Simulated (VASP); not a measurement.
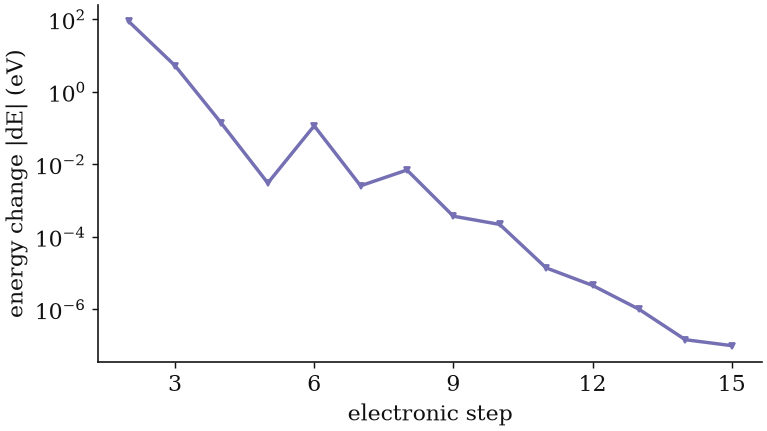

The plot shows the electronic steps of a calculation: energy change |dE|.

BaTe (2 atoms in the cell), run with VASP.

INCAR
```
ENCUT = 520.000000
EDIFF = 1.00e-07
GGA = PE
PREC = Accurate
IBRION = -1
ISIF = 2
NBANDS = 15
NSW = 0
LASPH = .TRUE.
LCHARG = .FALSE.
LWAVE = .FALSE.
LREAL = .FALSE.
ISMEAR = 1
SIGMA = 0.1
NELM = 93
```

KPOINTS
```
KPOINTS created by Atomic Simulation Environment
0
Monkhorst-Pack
6 6 6
0 0 0
```

POSCAR
```
Ba Te
 1.0000000000000000
     0.0000000000000000    3.5323868449000000    3.5323868449000000
     3.5323868449000000    0.0000000000000000    3.5323868449000000
     3.5323868449000000    3.5323868449000000    0.0000000000000000
 Ba  Te
   1   1
Cartesian
  0.0000000000000000  0.0000000000000000  0.0000000000000000
  3.5323868449000000  3.5323868449000000  3.5323868449000000
```

Was self-consistency reached?

It converged, after 15 steps. The energy change falls unevenly and jumps up by a factor of two or more twice on the way down, most sharply at step 6 (by a factor of about 40). The jump at step 6 comes where the charge density, held fixed for the first 5 steps, starts to be updated.

What is the energy change at the start and at the end?

It starts near 90 and ends near 10⁻⁷ eV.

Time and hardware: the VASP run behind this (2 atoms in its input) took 20 s on one MPI rank of Intel Xeon 6975P-C. Command: `mpirun -np 1 vasp_std`. The host was shared with other jobs.
